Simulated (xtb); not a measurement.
# doublet C2H10BP+: levels of theory compared

Wanted: a comparison of 3 runs (GFN2-xTB, GFN0-xTB, GFN1-xTB) of doublet C2H10BP+. 

The results are computed with xtb 6.7.1.

14 further runs of the same task are left out: 14 set aside as unsound or not needed.

### 1 The system as given

C2H10BP+: 14 atoms, total charge +1, spin state doublet. As SMILES of the parent species, `[H]B([H])([H])<-P(C)C`. Geometry: relaxed at GFN2-xTB. That shape belongs to the parent species and isn't relaxed for this state.

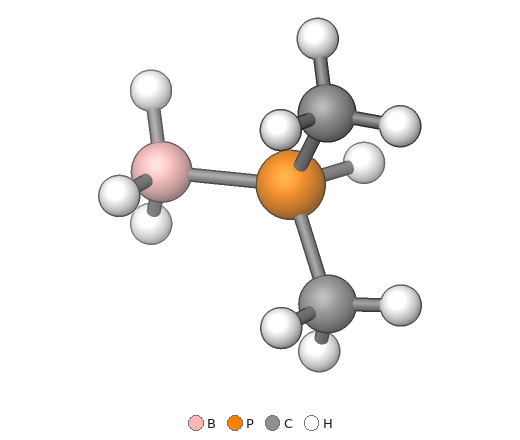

Viewed from a chosen angle; boron pink, phosphorus orange, carbon grey, hydrogen white.

### 2 Energy and gradient at GFN2-xTB (run 1)

in.coord

```
$coord angs
    -0.6686900    -0.0295700    -1.8040900  B
    -0.4497800    -0.0182400     0.0966200  P
     0.5143400    -1.4094200     0.7978000  C
     0.3940300     1.4488900     0.7977200  C
    -1.5630000    -0.0651300     0.9404500  H
     0.0068100    -2.3429900     0.5624800  H
     0.6355900    -1.3175400     1.8756400  H
     1.4925900    -1.4203300     0.3176100  H
     1.3653700     1.5455300     0.3133900  H
    -0.1931000     2.3359000     0.5674000  H
     0.5279300     1.3658300     1.8746200  H
     0.4590300     0.0152400    -2.2003100  H
    -1.3009700     0.9429900    -2.0715300  H
    -1.2201500    -1.0511500    -2.0678000  H
$end
```

The run is started by

```
$ xtb --json -c 1 --uhf 1 --grad -- in.coord > in.out 2> xtb.err
```

The program printed:

```text
* xtb version 6.7.1
[...]
          :  # basis functions                  32          :
[...]
          :  # electrons                        25          :
[...]
          :  Hamiltonian                  GFN2-xTB          :
[...]
          :  net charge                          1          :
          :  unpaired electrons                  1          :
[...]
   *** convergence criteria satisfied after 15 iterations ***
[...]
         ::                     SUMMARY                     ::
         :::::::::::::::::::::::::::::::::::::::::::::::::::::
         :: total energy             -12.640947952595 Eh    ::
         :: gradient norm              0.036805664450 Eh/a0 ::
         :: HOMO-LUMO gap              7.314055970782 eV    ::
         ::.................................................::
         :: SCC energy               -12.810506566323 Eh    ::
         :: -> isotropic ES            0.107225881995 Eh    ::
         :: -> anisotropic ES         -0.009236097752 Eh    ::
         :: -> anisotropic XC          0.010304585959 Eh    ::
         :: -> dispersion             -0.006395652551 Eh    ::
         :: repulsion energy           0.169558613728 Eh    ::
         :: add. restraining           0.000000000000 Eh    ::
         :: total charge               1.000000000253 e     ::
         :::::::::::::::::::::::::::::::::::::::::::::::::::::
[...]
        13        1.5981           -0.6028641             -16.4048 (HOMO)
        14                         -0.3340775              -9.0907 (LUMO)
[...]
          | TOTAL ENERGY              -12.640947952595 Eh   |
          | GRADIENT NORM               0.036805664450 Eh/α |
          | HOMO-LUMO GAP               7.314055970782 eV   |
           -------------------------------------------------
[...]
```

Standard error:

```text
normal termination of xtb
```

Wall time 0.043 s (1 thread of AMD EPYC 9R14 (Zen 4), shared host).

### 3 Energy and gradient at GFN0-xTB (run 2)

detailed.inp

```
$chrg 1
$spin 1
$end
```

struc.xyz

```xyz
14

B     -0.668690    -0.029570    -1.804090
P     -0.449780    -0.018240     0.096620
C      0.514340    -1.409420     0.797800
C      0.394030     1.448890     0.797720
H     -1.563000    -0.065130     0.940450
H      0.006810    -2.342990     0.562480
H      0.635590    -1.317540     1.875640
H      1.492590    -1.420330     0.317610
H      1.365370     1.545530     0.313390
H     -0.193100     2.335900     0.567400
H      0.527930     1.365830     1.874620
H      0.459030     0.015240    -2.200310
H     -1.300970     0.942990    -2.071530
H     -1.220150    -1.051150    -2.067800
```

The run is started by

```
$ xtb struc.xyz --grad --gfn 0 --input detailed.inp > out.txt
```

The program printed:

```text
* xtb version 6.7.1
[...]
          :  # basis functions                  42          :
[...]
          :  # electrons                        25          :
[...]
 Zeroth order Hamiltonian       ...        0 min,  0.000 sec ( 11.247%)
[...]
         ::                     SUMMARY                     ::
         :::::::::::::::::::::::::::::::::::::::::::::::::::::
         :: total energy             -11.816697083836 Eh    ::
         :: gradient norm              0.075131792756 Eh/a0 ::
         :: HOMO-LUMO gap              6.010259963062 eV    ::
         ::.................................................::
         :: H0 energy                -13.311754139455 Eh    ::
         :: repulsion energy           0.197326531785 Eh    ::
         :: electrostat energy         1.300744617628 Eh    ::
         :: -> Gsolv                   0.000000000000 Eh    ::
         ::    -> Gsasa                0.000000000000 Eh    ::
         ::    -> Gshift               0.000000000000 Eh    ::
         :: dispersion energy         -0.003014093795 Eh    ::
         :: short-range corr.         -0.000000000000 Eh    ::
         :: add. restraining           0.000000000000 Eh    ::
         :: total charge               1.000000000000 e     ::
         :::::::::::::::::::::::::::::::::::::::::::::::::::::
[...]
        13        1.0000           -0.4288608             -11.6699 (HOMO)
        14                         -0.2079878              -5.6596 (LUMO)
[...]
          | TOTAL ENERGY              -11.816697083836 Eh   |
          | GRADIENT NORM               0.075131792756 Eh/α |
          | HOMO-LUMO GAP               6.010259963062 eV   |
           -------------------------------------------------
[...]
```

Standard error:

```text
normal termination of xtb
```

Run time: 0.044 s. Hardware: 1 thread of AMD EPYC 9R14 (Zen 4), shared host.

### 4 Energy and forces at GFN1-xTB (run 3)

xtb.inp

```
$chrg 1
$spin 1
$end
```

in.coord is that of step 2.

The run is started by

```
$ xtb in.coord -I xtb.inp --grad --gfn 1 --json --parallel 1 > run.log 2> xtb.err
```

The program printed:

```text
* xtb version 6.7.1
[...]
          :  # basis functions                  42          :
[...]
          :  # electrons                        25          :
[...]
          :  Hamiltonian                  GFN1-xTB          :
[...]
          :  net charge                          1          :
          :  unpaired electrons                  1          :
[...]
   *** convergence criteria satisfied after 18 iterations ***
[...]
         ::                     SUMMARY                     ::
         :::::::::::::::::::::::::::::::::::::::::::::::::::::
         :: total energy             -13.073917185859 Eh    ::
         :: gradient norm              0.045951011218 Eh/a0 ::
         :: HOMO-LUMO gap              6.969773015124 eV    ::
         ::.................................................::
         :: SCC energy               -13.244743766933 Eh    ::
         :: -> electrostatic           0.101662101346 Eh    ::
         :: repulsion energy           0.175718415408 Eh    ::
         :: dispersion energy         -0.004891834334 Eh    ::
         :: halogen bond corr.         0.000000000000 Eh    ::
         :: add. restraining           0.000000000000 Eh    ::
         :: total charge               1.000000000006 e     ::
         :::::::::::::::::::::::::::::::::::::::::::::::::::::
[...]
        13        1.4338           -0.6521669             -17.7464 (HOMO)
        14                         -0.3960325             -10.7766 (LUMO)
[...]
          | TOTAL ENERGY              -13.073917185859 Eh   |
          | GRADIENT NORM               0.045951011218 Eh/α |
          | HOMO-LUMO GAP               6.969773015124 eV   |
           -------------------------------------------------
[...]
```

Standard error:

```text
normal termination of xtb
```

Run time: 0.047 s. Hardware: 1 thread of AMD EPYC 9R14 (Zen 4), shared host.

### 5 Overview of the runs

```tsv
run	level	energy (Eh)	HOMO energy (eV)	LUMO energy (eV)	dispersion energy (kJ/mol)	wall time
1	GFN2-xTB	-12.640948	-16.40	-9.09	-16.79	0.043 s
2	GFN0-xTB	-11.816697	-11.67	-5.66	-7.91	0.044 s
3	GFN1-xTB	-13.073917	-17.75	-10.78	-12.84	0.047 s
```

### 6 Outcome

```
                          quantity          value
               run 3: total energy   -13.07392 Eh
run 3: HOMO energy (partly filled)      -17.75 eV
                run 3: LUMO energy      -10.78 eV
          run 3: dispersion energy  -12.84 kJ/mol
   run 3: largest force on an atom     1.953 eV/Å
```

Force-field and semi-empirical energies have zeros of their own, so their totals don't compare. All runs together took 0.13 s, the longest 0.047 s.
